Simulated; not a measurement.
**NaHgI2: a trial structure relaxed**

Aim: relax a trial structure of NaHgI2 and see where it ends.

Method: DFT PBE, scalar-relativistic, plane waves, PAW.

## 1. Starting point

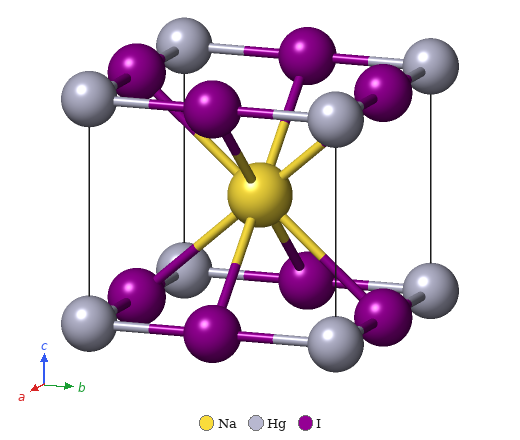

The starting structure, seen slightly off an axis (sodium yellow, mercury light grey, iodine purple). Atoms on the faces are drawn again on the opposite ones.

Coordinates:

```
CELL_PARAMETERS angstrom
5.27928 0.00000 0.00000
0.00000 5.27928 0.00000
0.00000 0.00000 4.59639
ATOMIC_POSITIONS crystal
Na 0.50000 0.50000 0.50000
Hg 0.00000 0.00000 0.00000
I 0.50000 0.00000 0.00000
I 0.00000 0.50000 0.00000
```

The cell is invented: species swapped into a database cell of SrFeO2 (P4/mmm, No. 123), with Na on the Sr sites, Hg on the Fe sites and I on the O sites. The dimensions are guesses.

## 2. Probe: one point on a coarse mesh

File input.yaml:

```yaml
crystal:
  lattice:
    - [5.27928306, 0.0, 0.0]
    - [0.0, 5.27928306, 0.0]
    - [0.0, 0.0, 4.59638764]
  atoms:
    - { symbol: Na, position: [0.5, 0.5, 0.5] }
    - { symbol: Hg, position: [0.0, 0.0, 0.0] }
    - { symbol: I, position: [0.5, 0.0, 0.0] }
    - { symbol: I, position: [0.0, 0.5, 0.0] }
basis:
  ecutwfc: 420
kpoints:
  mp_grid: { grid: [4, 4, 4] }
hamiltonian:
  xc: pbe
scf:
  occupations: { method: gaussian, width: 0.1 }
  lower_state_search: "off"
output:
  forces: true
  stress: true
  eigenvalues: true
```

Started as:

```console
$ dft run input.yaml --threads 1 --pin off --max-ram 2048MiB --backend cpu --events-out ev --progress --plain --runs-dir out
```

Log, cut to the lines that bear on the results:

```text
[...]
SCF converged after 6 iterations
Free energy (F): -30325.905735 eV
[...]
E sigma→0 (E₀):  -30325.902681 eV
Entropy (-TS):   -0.006109 eV (-1.527 meV/atom)
Fermi energy:    8.816906 eV
[...]
--- Forces (eV/Å), atoms counted from 1 ---
  atom   1  Na     0.00000000    -0.00000000     0.00000000
  atom   2  Hg    -0.00000000    -0.00000000     0.00000000
  atom   3  I      0.00000000     0.00000000     0.00000000
  atom   4  I      0.00000000     0.00000000     0.00000000
[...]
--- Stress (GPa, compression-positive) ---
       21.707880       0.000000       0.000000
        0.000000      21.707880       0.000000
        0.000000       0.000000      -1.661765
  P = ⅓ Tr σ = 13.9180 GPa (139.180 kbar)
--- Band table (eV; the first three rows and the last of 18) ---
[...]
```

Run time: 3.9 s. Hardware: 1 thread of Arm Neoverse V2, shared host; peak memory 0.39 GiB.

Read-out: pressure 13.9 GPa, largest force 0.00 eV/Å, gap on this mesh none (metal). A cheap, loose relaxation comes first.

## 3. A loose first relaxation

Changes to input.yaml since step 2:

```diff
@@ -23 +23,6 @@
   eigenvalues: true
+relax:
+  adjacent_minimum: "off"
+  f_tol: 0.04
+  max_steps: 70
+  cell: { stress_tol: 0.4 }
```

Started as:

```console
$ dft run input.yaml --threads 1 --pin off --max-ram 2048MiB --backend cpu --events-out ev --progress --plain --runs-dir out
```

Log:

```text
Warning: RAYON_NUM_THREADS=1 ignored (pool sized by the plan → 1); use --threads N
Engine: dft, aarch64-unknown-linux-gnu
Pseudopotentials: kind: paw
Pseudopotential: Na, paw, valence charge 9, recommended cutoff 420 eV (normal), Na.paw
Pseudopotential: Hg, paw, valence charge 20, recommended cutoff 420 eV (normal), Hg.paw
Pseudopotential: I, paw, valence charge 17, recommended cutoff 420 eV (normal), I.paw
Functional definition: PBE
  parameter kappa = 0.804
  parameter beta = 0.06672455060314922
  exchange = pbe_x(kappa = kappa, mu = beta*pi^2/3)
  correlation = pbe_c(beta = beta)
Crystal: 4 atoms, lattice volume = 128.105 Å³
Basis set: ecut = 420 eV, 2511 PW (Γ), exchange–correlation on 72×72×64 points (8 copies of the dense FFT grid, shifted against one another)
Bands: 38, of which v1, the nominal top of the filled ones, is band 32 counted from 1 (31 counted from 0)
Symmetry: 16 space group operations
Space group: P4/mmm (ITA 123), of the structure as read, at distance tolerance 5.0e-5 Å
k-points: 18 of 64
Non-local potential: Na, projectors of the file, l = 0: 3, l = 1: 2, l = 2: 1
Non-local potential: Hg, projectors of the file, l = 0: 3, l = 1: 2, l = 2: 2, l = 3: 1
Non-local potential: I, projectors of the file, l = 0: 2, l = 1: 2, l = 2: 2, l = 3: 2
PAW form: soft (Blöchl's): semilocal exchange-correlation on the pseudo side does not see the compensation charge
PAW one-centre angular grid: Na, 110 points (default); XC on 64 Gauss nodes
PAW one-centre angular grid: Hg, 590 points (default); XC on 64 Gauss nodes
PAW one-centre angular grid: I, 590 points (default); XC on 64 Gauss nodes
Initial density: superposition of atomic densities (neutral atoms: chi_scale 0, normalization atom), corrected by the library's trained network
Initial wavefunctions: pseudopotential atomic-orbital guess
Functional: x = pbe(κ = 0.804, μ = 0.2195149727645171), c = pbe(β = 0.06672455060314922)
SCF iter   1: F=—  HF=-30325.907588 eV  |F-HF|=—  |Δ(HF+E_count)|=         —  Δρ=2.91e-3  dr2=2.00e-2  ethr=1.77e-3  ⟨swp⟩=7.8  Hψ=3072  notcnv=0
preconditioner: auto → LDOS  [metal: Δε(μ)=0.092 eV  Ē_g=10.720 eV  σ=0.100 eV  W_gap=0.42  n_scr=30 (ndim 8)  ℏωp=17.0 eV  f_vac=0.177  D(μ)=1.21/eV (n_scr^D=4)  β→1.0]
SCF iter   2: F=—  HF=-30325.906283 eV  |F-HF|=—  |Δ(HF+E_count)|=   1.31e-3  Δρ=1.30e-3  dr2=1.84e-3  ethr=3.17e-5  ⟨swp⟩=2.0  Hψ=1462  notcnv=0  defer=22
SCF iter   3: F=—  HF=-30325.905886 eV  |F-HF|=—  |Δ(HF+E_count)|=   3.97e-4  Δρ=6.05e-4  dr2=3.95e-4  ethr=2.93e-6  ⟨swp⟩=2.0  Hψ=1223  notcnv=0  defer=22
SCF iter   4: F=—  HF=-30325.905757 eV  |F-HF|=—  |Δ(HF+E_count)|=   1.29e-4  Δρ=1.05e-4  dr2=1.74e-5  ethr=6.28e-7  ⟨swp⟩=2.0  Hψ=1205  notcnv=0  defer=22
SCF iter   5: F=—  HF=-30325.905735 eV  |F-HF|=—  |Δ(HF+E_count)|=   2.18e-5  Δρ=2.04e-5  dr2=6.71e-7  ethr=2.76e-8  ⟨swp⟩=2.0  Hψ=914  notcnv=0  defer=22
SCF iter   6: F=-30325.905735 eV  HF=-30325.905735 eV  |F-HF|=3.81e-9  |Δ(HF+E_count)|=   6.01e-8  Δρ=2.47e-6  dr2=9.57e-9  ethr=1.59e-10  ⟨swp⟩=11.7  Hψ=3159  notcnv=0
SCF 1 converged in 6 iterations: F = -30325.905735 eV  dr2 = 9.57e-9
relax step   1: F+E_penalty+E_count = -30325.90573528 eV  Δ(F+E_penalty+E_count) = +0.000e0 eV  max|allowed force component| = 1.775e-29 eV/Å  Δτ_max = 0.0000 Å  P = +13.918 GPa  Ω = 128.105 Å³  (6 SCF iters, dr2 threshold 1.00e-7 eV, accepted)
Crystal: 4 atoms, lattice volume = 139.950 Å³
Basis set: ecut = 420 eV, 2699 PW (Γ), exchange–correlation on 72×72×64 points (8 copies of the dense FFT grid, shifted against one another)
Initial density: handed on by an earlier stage of this run
Initial wavefunctions: those handed on with the density
iter 1 solved again at ethr=4.31e-5 eV; its pass at ethr=3.10e-3 eV (dr2=2.72e-2 eV) is discarded
SCF iter   1: F=—  HF=-30327.207751 eV  |F-HF|=—  |Δ(HF+E_count)|=         —  Δρ=3.20e-3  dr2=2.74e-2  ethr=4.31e-5  ⟨swp⟩=1.7  Hψ=4245  notcnv=0
preconditioner: auto → Resta (q_TF=auto, 2.388 Å⁻¹)  ε∞=3.5  [insulator: Δε(μ)=0.200 eV  Ē_g=10.407 eV  σ=0.100 eV  W_gap=0.84  n_scr=30 (ndim 8)  ℏωp=16.3 eV  f_vac=0.193  D(μ)=0.72/eV (n_scr^D=0)  ε∞_Penn≈3.5]
SCF iter   2: F=—  HF=-30327.200134 eV  |F-HF|=—  |Δ(HF+E_count)|=   7.62e-3  Δρ=1.73e-3  dr2=9.92e-3  ethr=4.31e-5  ⟨swp⟩=2.0  Hψ=756  notcnv=0
SCF iter   3: F=—  HF=-30327.196807 eV  |F-HF|=—  |Δ(HF+E_count)|=   3.33e-3  Δρ=4.39e-4  dr2=7.10e-4  ethr=1.57e-5  ⟨swp⟩=2.0  Hψ=820  notcnv=0
SCF iter   4: F=—  HF=-30327.196700 eV  |F-HF|=—  |Δ(HF+E_count)|=   1.07e-4  Δρ=2.02e-4  dr2=7.34e-5  ethr=1.13e-6  ⟨swp⟩=2.0  Hψ=1145  notcnv=0
SCF iter   5: F=—  HF=-30327.196779 eV  |F-HF|=—  |Δ(HF+E_count)|=   7.87e-5  Δρ=4.51e-5  dr2=3.15e-6  ethr=1.17e-7  ⟨swp⟩=2.0  Hψ=1173  notcnv=0
SCF iter   6: F=—  HF=-30327.196781 eV  |F-HF|=—  |Δ(HF+E_count)|=   2.47e-6  Δρ=1.46e-5  dr2=4.22e-7  ethr=6.35e-10  ⟨swp⟩=8.8  Hψ=3301  notcnv=0
SCF iter   7: F=-30327.196782 eV  HF=-30327.196782 eV  |F-HF|=2.42e-8  |Δ(HF+E_count)|=   6.34e-7  Δρ=6.67e-6  dr2=8.66e-8  ethr=6.35e-10  ⟨swp⟩=6.1  Hψ=2615  notcnv=0
SCF 2 converged in 7 iterations: F = -30327.196782 eV  dr2 = 8.66e-8
relax step   2: F+E_penalty+E_count = -30327.19678201 eV  Δ(F+E_penalty+E_count) = -1.291e0 eV  max|allowed force component| = 1.893e-29 eV/Å  Δτ_max = 0.0000 Å  P = +6.971 GPa  Ω = 139.950 Å³  energy of the carried Pulay correction = -1.736e-3 eV  (7 SCF iters, dr2 threshold 4.00e-7 eV, accepted)
Crystal: 4 atoms, lattice volume = 150.269 Å³
Basis set: ecut = 420 eV, 2939 PW (Γ), exchange–correlation on 72×72×64 points (8 copies of the dense FFT grid, shifted against one another)
iter 1 solved again at ethr=2.18e-5 eV; its pass at ethr=3.10e-3 eV (dr2=1.37e-2 eV) is discarded
SCF iter   1: F=—  HF=-30327.839058 eV  |F-HF|=—  |Δ(HF+E_count)|=         —  Δρ=2.40e-3  dr2=1.40e-2  ethr=2.18e-5  ⟨swp⟩=2.1  Hψ=4473  notcnv=0
preconditioner: auto → Resta (q_TF=auto, 2.360 Å⁻¹)  ε∞=3.5  [insulator: Δε(μ)=0.220 eV  Ē_g=10.050 eV  σ=0.100 eV  W_gap=0.87  n_scr=30 (ndim 8)  ℏωp=15.7 eV  f_vac=0.210  D(μ)=0.59/eV (n_scr^D=0)  ε∞_Penn≈3.5]
SCF iter   2: F=—  HF=-30327.835549 eV  |F-HF|=—  |Δ(HF+E_count)|=   3.51e-3  Δρ=1.33e-3  dr2=5.60e-3  ethr=2.18e-5  ⟨swp⟩=2.0  Hψ=738  notcnv=0
SCF iter   3: F=—  HF=-30327.833957 eV  |F-HF|=—  |Δ(HF+E_count)|=   1.59e-3  Δρ=3.35e-4  dr2=4.68e-4  ethr=8.89e-6  ⟨swp⟩=2.0  Hψ=782  notcnv=0
SCF iter   4: F=—  HF=-30327.833932 eV  |F-HF|=—  |Δ(HF+E_count)|=   2.46e-5  Δρ=1.51e-4  dr2=5.02e-5  ethr=7.43e-7  ⟨swp⟩=2.0  Hψ=1158  notcnv=0
SCF iter   5: F=—  HF=-30327.834110 eV  |F-HF|=—  |Δ(HF+E_count)|=   1.78e-4  Δρ=3.38e-5  dr2=1.93e-6  ethr=7.96e-8  ⟨swp⟩=2.0  Hψ=1178  notcnv=0
SCF iter   6: F=-30327.834113 eV  HF=-30327.834113 eV  |F-HF|=2.30e-7  |Δ(HF+E_count)|=   2.69e-6  Δρ=1.12e-5  dr2=2.97e-7  ethr=6.35e-10  ⟨swp⟩=8.7  Hψ=3305  notcnv=0
SCF 3 converged in 6 iterations: F = -30327.834113 eV  dr2 = 2.97e-7
relax step   3: F+E_penalty+E_count = -30327.83411282 eV  Δ(F+E_penalty+E_count) = -6.373e-1 eV  max|allowed force component| = 2.051e-29 eV/Å  Δτ_max = 0.0000 Å  P = +2.656 GPa  Ω = 150.269 Å³  energy of the carried Pulay correction = -3.151e-3 eV  (6 SCF iters, dr2 threshold 4.00e-7 eV, accepted)
[... 11 lines left out ...]
relax step   4: F+E_penalty+E_count = -30328.01358897 eV  Δ(F+E_penalty+E_count) = -1.795e-1 eV  max|allowed force component| = 7.691e-30 eV/Å  Δτ_max = 0.0000 Å  P = +0.617 GPa  Ω = 155.064 Å³  energy of the carried Pulay correction = -3.807e-3 eV  (6 SCF iters, dr2 threshold 4.00e-7 eV, accepted)
[... 10 lines left out ...]
relax step   5: F+E_penalty+E_count = -30328.02928372 eV  Δ(F+E_penalty+E_count) = -1.569e-2 eV  max|allowed force component| = 1.252e-29 eV/Å  Δτ_max = 0.0000 Å  P = +0.028 GPa  Ω = 155.897 Å³  energy of the carried Pulay correction = -3.935e-3 eV  (5 SCF iters, dr2 threshold 4.00e-7 eV, accepted)
[... 12 lines left out ...]
relax step   6: F+E_penalty+E_count = -30328.05826250 eV  Δ(F+E_penalty+E_count) = -2.898e-2 eV  max|allowed force component| = 1.302e-29 eV/Å  Δτ_max = 0.0000 Å  P = +0.436 GPa  Ω = 155.897 Å³  stress off target by 6.66e-1 GPa  SCF on the basis re-selected at this cell (its energy is not comparable with the rows above)  (7 SCF iters)
[... 11 lines left out ...]
relax step   7: F+E_penalty+E_count = -30328.06324044 eV  Δ(F+E_penalty+E_count) = -4.978e-3 eV  max|allowed force component| = 6.903e-30 eV/Å  Δτ_max = 0.0000 Å  P = +0.174 GPa  Ω = 156.995 Å³  energy of the carried Pulay correction = -1.257e-4 eV  (5 SCF iters, dr2 threshold 4.00e-7 eV, accepted)
iter 1 solved again at ethr=2.17e-7 eV; its pass at ethr=3.10e-3 eV (dr2=1.37e-4 eV) is discarded
SCF iter   1: F=—  HF=-30328.057885 eV  |F-HF|=—  |Δ(HF+E_count)|=         —  Δρ=2.48e-4  dr2=4.19e-6  ethr=2.17e-7  ⟨swp⟩=3.7  Hψ=4626  notcnv=0
preconditioner: auto → Resta (q_TF=auto, 2.343 Å⁻¹)  ε∞=3.5  [insulator: Δε(μ)=0.300 eV  Ē_g=9.739 eV  σ=0.100 eV  W_gap=0.96  n_scr=38 (ndim 8)  ℏωp=15.4 eV  f_vac=0.202  D(μ)=0.21/eV (n_scr^D=0)  ε∞_Penn≈3.5]
SCF iter   2: F=—  HF=-30328.061994 eV  |F-HF|=—  |Δ(HF+E_count)|=   4.11e-3  Δρ=1.25e-4  dr2=5.85e-7  ethr=6.66e-9  ⟨swp⟩=2.8  Hψ=1002  notcnv=0
SCF iter   3: F=—  HF=-30328.063176 eV  |F-HF|=—  |Δ(HF+E_count)|=   1.18e-3  Δρ=4.79e-5  dr2=2.31e-7  ethr=9.28e-10  ⟨swp⟩=2.2  Hψ=979  notcnv=0
SCF iter   4: F=—  HF=-30328.063367 eV  |F-HF|=—  |Δ(HF+E_count)|=   1.91e-4  Δρ=5.82e-6  dr2=3.19e-8  ethr=3.67e-10  ⟨swp⟩=2.0  Hψ=962  notcnv=0
SCF iter   5: F=—  HF=-30328.063370 eV  |F-HF|=—  |Δ(HF+E_count)|=   2.35e-6  Δρ=1.01e-6  dr2=4.47e-9  ethr=5.06e-11  ⟨swp⟩=2.0  Hψ=926  notcnv=0
SCF iter   6: F=-30328.063370 eV  HF=-30328.063370 eV  |F-HF|=1.06e-10  |Δ(HF+E_count)|=   1.21e-8  Δρ=1.70e-7  dr2=1.02e-10  ethr=4.06e-12  ⟨swp⟩=7.1  Hψ=2727  notcnv=0
SCF 8 converged in 6 iterations: F = -30328.063370 eV  dr2 = 1.02e-10
relax step   8: F+E_penalty+E_count = -30328.06336959 eV  Δ(F+E_penalty+E_count) = -1.292e-4 eV  max|allowed force component| = 2.209e-29 eV/Å  Δτ_max = 0.0000 Å  P = +0.173 GPa  Ω = 156.995 Å³  stress off target by 2.12e-1 GPa  SCF on the basis re-selected at this cell (its energy is not comparable with the rows above)  (6 SCF iters)
basis re-selected at this cell: Δ(F+E_penalty+E_count) = -1.292e-4 eV, ΔP = -0.001 GPa vs the last step (what re-selecting the basis moved, of the pressure what is left beyond the Pulay correction that the steps carried, after the strain that the cell walked since its last selection, with what the two solves' SCF thresholds leave and, on support functions, any second-order correction that the steps lacked; it is no measure of the basis error at this ecutwfc). This SCF's stress stands 2.12e-1 GPa from its target on what of the cell is left free (relax.cell.stress_tol is 4.00e-1 GPa) and its largest allowed force component is 2.21e-29 eV/Å (relax.f_tol is 4.00e-2 eV/Å): within both
SCF converged after 6 iterations
Free energy (F): -30328.063370 eV
Harris-Foulkes:  -30328.063370 eV  (|F-HF|=1.06e-10)
Internal energy: -30328.062323 eV  (E = F + TS)
E sigma→0 (E₀):  -30328.062846 eV
Entropy (-TS):   -0.001047 eV (-0.262 meV/atom)
Fermi energy:    5.339829 eV
--- Per-component energies (eV) ---
  E_band       = -1569.602966
  E_kinetic    = 1101.915454
  E_local      = -9323.449522  (includes V_loc(G=0)·N_el)
  E_nonlocal   = 5.695206
  E_hartree    = 4265.066871
  E_xc         = -514.938335
  E_vxc        = -568.611089  (∫ρ·V_xc dr)
  E_paw        = -19840.338280  (= ΣΔE_a)
  E_vpaw       = -1315.288186  (= ΣTr[D̂ρ^β])
  E_aug_tail   = 0.000886  (compensation charges beyond the density's cutoff)
  E_ewald      = -6022.014602
  E_smearing   = -0.001047  (= −TS)
  E_closure    = -0.000000  (closes the sum)
  Σ components = -30328.063370   (vs F -30328.063370, Δ=0.00e0)
--- Forces (eV/Å), atoms counted from 1 ---
  atom   1  Na     0.00000000     0.00000000     0.00000000
  atom   2  Hg     0.00000000     0.00000000     0.00000000
  atom   3  I      0.00000000     0.00000000     0.00000000
  atom   4  I      0.00000000     0.00000000     0.00000000
  max |Σ_I F_I| component: 3.79e-29 eV/Å
--- Stress (GPa, compression-positive) ---
        0.211927      -0.000000       0.000000
       -0.000000       0.211927       0.000000
        0.000000       0.000000       0.095469
  P = ⅓ Tr σ = 0.1731 GPa (1.731 kbar)
--- Band table (eV; the first three rows and the last of 18) ---
  k-point 0: bands = ["-108.9397", "-57.4153", "-57.3864", "-57.3864", "-47.7946", "-39.6306", "-39.6303", "-39.6047", "-39.6040", "-39.5836", "-39.5836", "-39.4866", "-39.4866", "-39.4853", "-39.4850", "-19.7054", "-19.6959", "-19.6959", "-7.4992", "-7.1100", "-0.8858", "-0.8670", "-0.7928", "-0.7928", "-0.7184", "1.6066", "1.6066", "2.4757", "3.2259", "3.2259", "3.6125", "4.0971", "6.6504", "10.1353", "10.5156", "11.5471", "12.1867", "12.2363"]
  k-point 1: bands = ["-108.9397", "-57.4154", "-57.3864", "-57.3864", "-47.7946", "-39.6305", "-39.6303", "-39.6047", "-39.6040", "-39.5837", "-39.5837", "-39.4866", "-39.4866", "-39.4850", "-39.4848", "-19.7074", "-19.6957", "-19.6957", "-7.4106", "-7.0342", "-0.8622", "-0.8284", "-0.8284", "-0.7913", "-0.7126", "1.7568", "1.7568", "2.4359", "2.8837", "3.2702", "3.3370", "3.3370", "7.4248", "9.7070", "10.3392", "10.3392", "10.9041", "11.2805"]
  k-point 2: bands = ["-108.9397", "-57.4155", "-57.3864", "-57.3864", "-47.7945", "-39.6305", "-39.6302", "-39.6047", "-39.6040", "-39.5837", "-39.5837", "-39.4867", "-39.4867", "-39.4848", "-39.4846", "-19.7094", "-19.6955", "-19.6955", "-7.3173", "-6.9550", "-0.8623", "-0.8623", "-0.8574", "-0.7060", "-0.6918", "1.7383", "1.9172", "1.9172", "2.6155", "3.2007", "3.4570", "3.4570", "8.3153", "8.4690", "9.3450", "9.3450", "9.9648", "11.5769"]
  k-point 17: bands = ["-108.9397", "-57.4155", "-57.3864", "-57.3864", "-47.7945", "-39.6302", "-39.6302", "-39.6044", "-39.6044", "-39.5838", "-39.5837", "-39.4867", "-39.4867", "-39.4847", "-39.4847", "-19.7093", "-19.6955", "-19.6955", "-7.0375", "-7.0375", "-1.4005", "-1.2504", "-0.9561", "-0.9186", "-0.9186", "0.4756", "2.2549", "2.4327", "2.4327", "3.9121", "4.6452", "6.5654", "7.4274", "7.7359", "9.4645", "9.4645", "11.6064", "11.9428"]
--- Relaxed structure (6 steps of the walk, 6 accepted, 2 SCFs on fresh bases) ---
  F+E_penalty+E_count = -30328.06336959 eV   max|allowed force component| = 2.209e-29 eV/Å   (the final SCF, on the basis selected at the relaxed cell)
  cell:  # Å, volume = 156.9954 Å³
    - [6.082307901943127, -3.832188411954251e-33, 0.0]
    - [-4.638964919734093e-33, 6.082307901943127, 0.0]
    - [0.0, 0.0, 4.243754065697495]
  atoms:
    - { symbol: Na, position: [0.5, 0.5, 0.49999999999999994] }
    - { symbol: Hg, position: [-3.3728800338764206e-35, -4.756054761262235e-36, 0.0] }
    - { symbol: I, position: [0.5, -2.226617397594655e-36, 0.0] }
    - { symbol: I, position: [-2.6567998788099593e-35, 0.5, 0.0] }
```

Run time: 40 s. Hardware: 1 thread of Arm Neoverse V2, shared host; peak memory 0.43 GiB.

The steps of the relaxation:

```csv
step,energy from step 1 (eV/cell),largest force component (eV/Å),pressure (GPa),volume (Å³)
1,0.0000,0.0000,13.92,128.11
2,-1.2910,0.0000,6.97,139.95
3,-1.9284,0.0000,2.66,150.27
4,-2.1079,0.0000,0.62,155.06
5,-2.1235,0.0000,0.03,155.90
6,-2.1525,0.0000,0.44,155.90
7,-2.1575,0.0000,0.17,157.00
8,-2.1576,0.0000,0.17,157.00
```

Step 1 is the start. Steps 6, 8 each repeat the geometry before them on a plane-wave basis chosen anew, so the energy can jump there without any move.

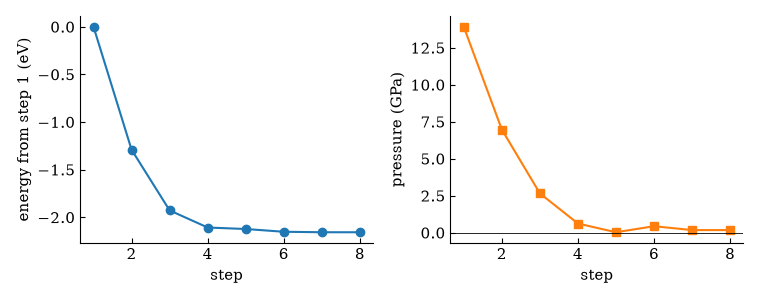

Energy and pressure along the relaxation.

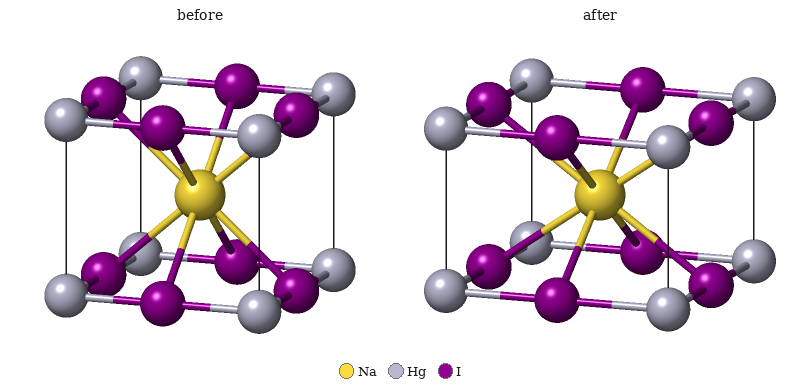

Before and after, at one scale.

|  | before | after | change |
| --- | --- | --- | --- |
| a (Å) | 5.279 | 6.082 | +15.2 % |
| b (Å) | 5.279 | 6.082 | +15.2 % |
| c (Å) | 4.596 | 4.244 | -7.7 % |
| volume (Å³/atom) | 32.03 | 39.25 | +22.6 % |
| shortest distance (Å) | 2.640 | 3.041 | +15.2 % |
| space group (0.01 Å) | P4/mmm | P4/mmm | same |

Forces and stress were held to the start's 16 operations: a distortion of lower symmetry was not tested.

(Continued in part 2 of 2.)
